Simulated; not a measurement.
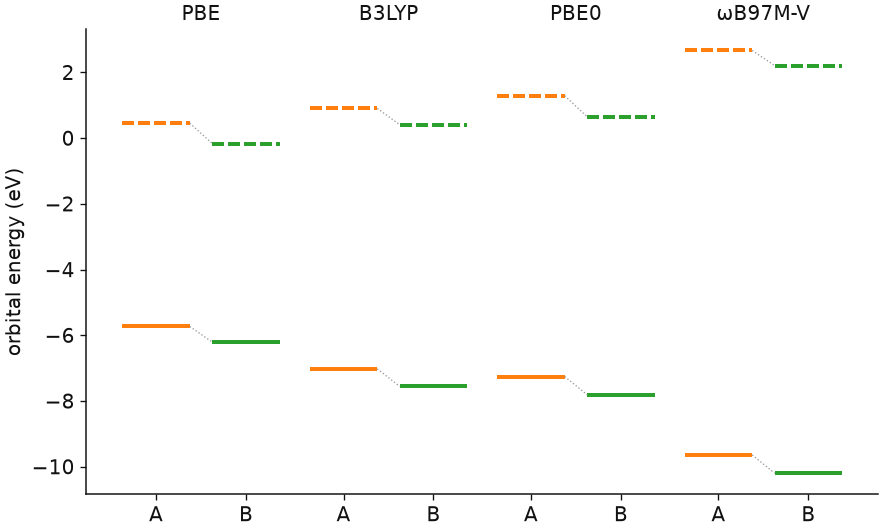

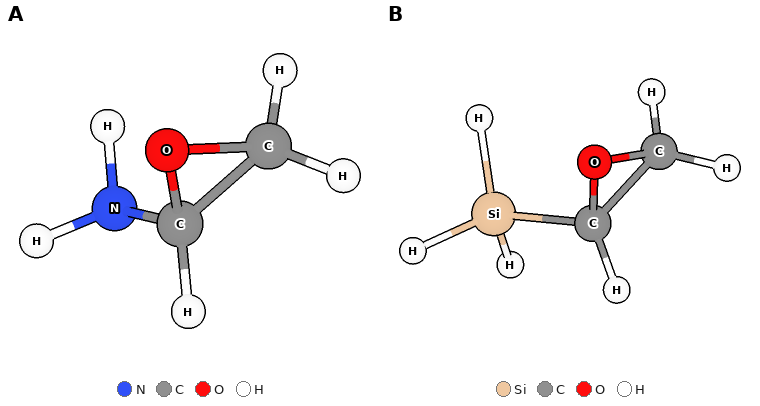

One change: A, C₂H₅NO (SMILES N[C@H]1CO1), becomes B, C₂H₆OSi (SMILES [SiH3][C@H]1CO1). NH₂ on C is replaced by SiH₃. HOMO (solid) and LUMO (dashed) computed in def2-TZVPP at PBE0-D4/def2-TZVP geometries, both minima by their frequencies, gas phase. Empty levels above zero depend strongly on the basis.

### What does the change do to HOMO and LUMO?

PBE: the HOMO falls by 0.48 eV, the LUMO falls by 0.62 eV, and the separation goes from 6.19 to 6.04 eV. B3LYP: the HOMO falls by 0.53 eV, the LUMO falls by 0.50 eV, and the separation goes from 7.93 to 7.96 eV. PBE0: the HOMO falls by 0.56 eV, the LUMO falls by 0.64 eV, and the separation goes from 8.55 to 8.46 eV. ωB97M-V: the HOMO falls by 0.56 eV, the LUMO falls by 0.46 eV, and the separation goes from 12.31 to 12.41 eV.

### Do the functionals agree on the effect?

They agree on the direction for both levels; the HOMO shift lies between −0.56 and −0.48 eV and the LUMO shift between −0.64 and −0.46 eV, while the separations themselves differ by up to 6.4 eV between functionals.
